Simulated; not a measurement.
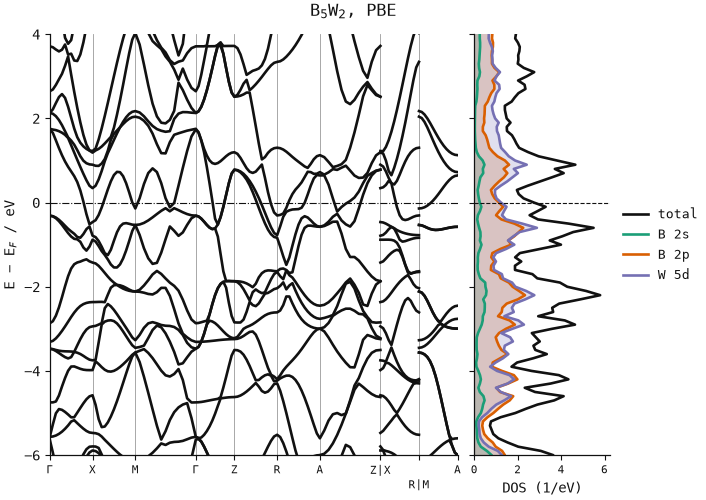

Band structure and density of states. Energies are counted from the Fermi level. The partial curves are projected on Löwdin-orthogonalised atomic shells.

System: B₅W₂, space group P4mm, 7 atoms in the cell.

Method: DFT PBE, scalar-relativistic, plane waves, PAW, no spin polarisation, 10×10×8 k mesh, 420 eV cutoff, Gaussian smearing of 0.1 eV.

Metal, semiconductor or insulator?

A metal: 3 bands cross the Fermi level along this path.

What carries the states at the Fermi level?

By projected weight, the states within 0.3 eV of the Fermi level are W 5d (45 %) and B 2p (40 %).

Which levels at Z lie nearest to the Fermi level?

At Z the nearest levels lie 1.87 eV below and 0.78 eV above the Fermi level.

On which lines of the path do bands cross the Fermi level?

Bands cross the Fermi level on every line of the path.

The structure is an invented one, so it need not be a known or stable phase. Spin-orbit coupling is left out, which matters for W.

Timing: a run of the PBE single point behind this (7 atoms in its input) took 2.2 min of wall time on one thread of Intel Xeon 6975P-C (Granite Rapids), with a peak memory of 0.61 GiB. The host was shared, and the program was a development build.
